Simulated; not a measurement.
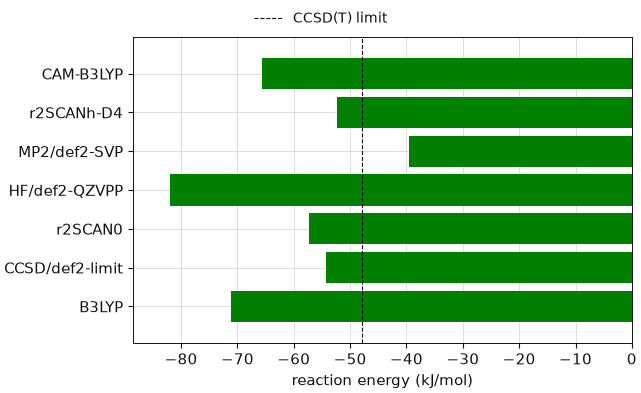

Electronic reaction energy of C₄H₈Cl₂ (CC(Cl)CCCl) + H₂ ([H][H]) → C₂H₅Cl (CCCl) + C₂H₅Cl (CCCl) (SMILES in brackets) at several levels (functionals in def2-TZVPP unless a basis is named), isolated molecules at PBE0-D4 triple-zeta geometries, minima by their frequencies, no zero-point or thermal terms. The line is frozen-core CCSD(T) at the basis limit (MP2 extrapolated from triple and quadruple zeta, plus CCSD(T) less MP2 in a smaller set). No dispersion term is added to CAM-B3LYP, r2SCAN0 and B3LYP. The distance of MP2/def2-SVP to the limit includes basis error.

> Which level comes closest to the line (CCSD(T) limit), and which misses most?

Closest r2SCANh-D4 (−52.3 kJ/mol), against −47.8 kJ/mol; farthest HF/def2-QZVPP (−82.0 kJ/mol).

> What do zero-point energy and temperature add?

Zero-point change 22.1 kJ/mol; at 298.15 K and 1 bar the CCSD(T) limit plus thermal terms gives an enthalpy of reaction of −30.5 and a free energy of −46.5 kJ/mol (harmonic PBE0-D4 modes, ideal gas).

Known limits of this run: one conformer of each flexible molecule.
